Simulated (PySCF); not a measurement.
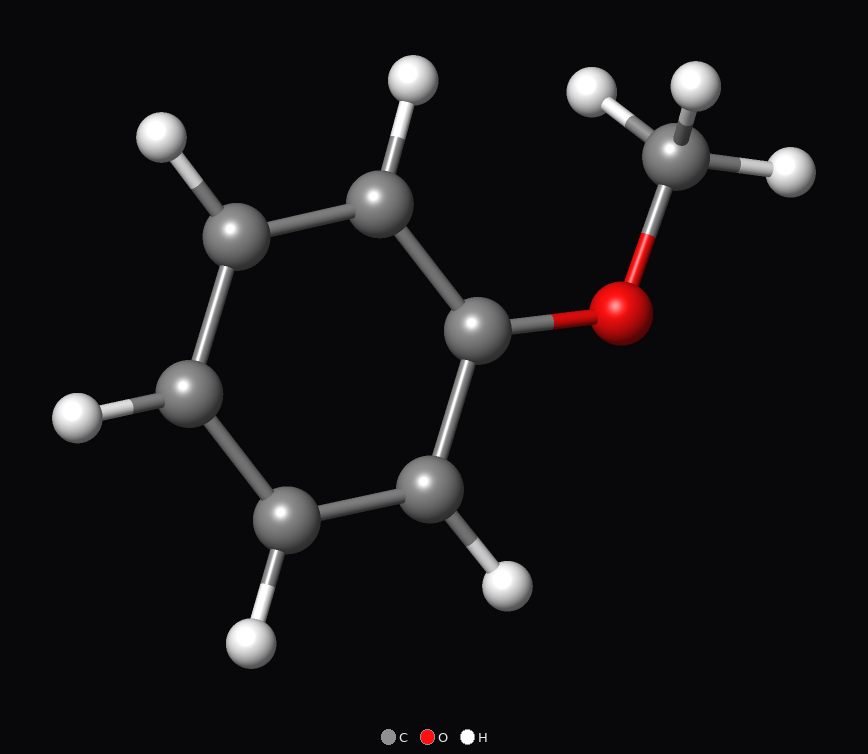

Simulated data, not a measurement (program: PySCF).

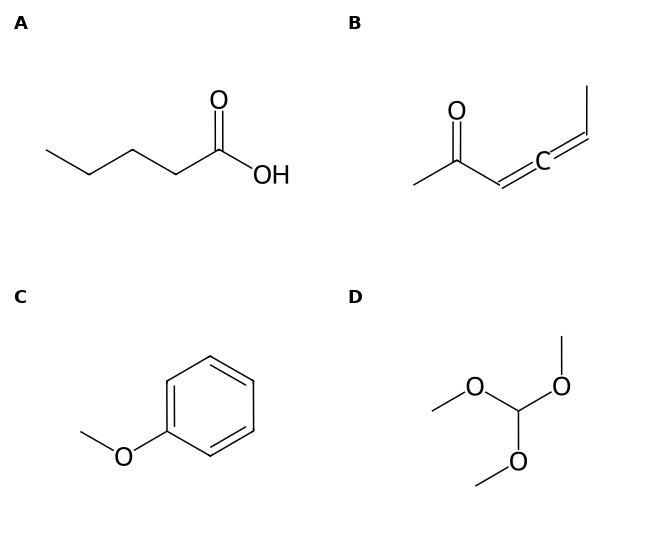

> Which structural formula matches the 3D model?

C, `COc1ccccc1`.

Run times: 4 timed runs behind this (inputs of 15 to 17 atoms) needed 49 to 62 s of wall time each, on one thread (processor not recorded).
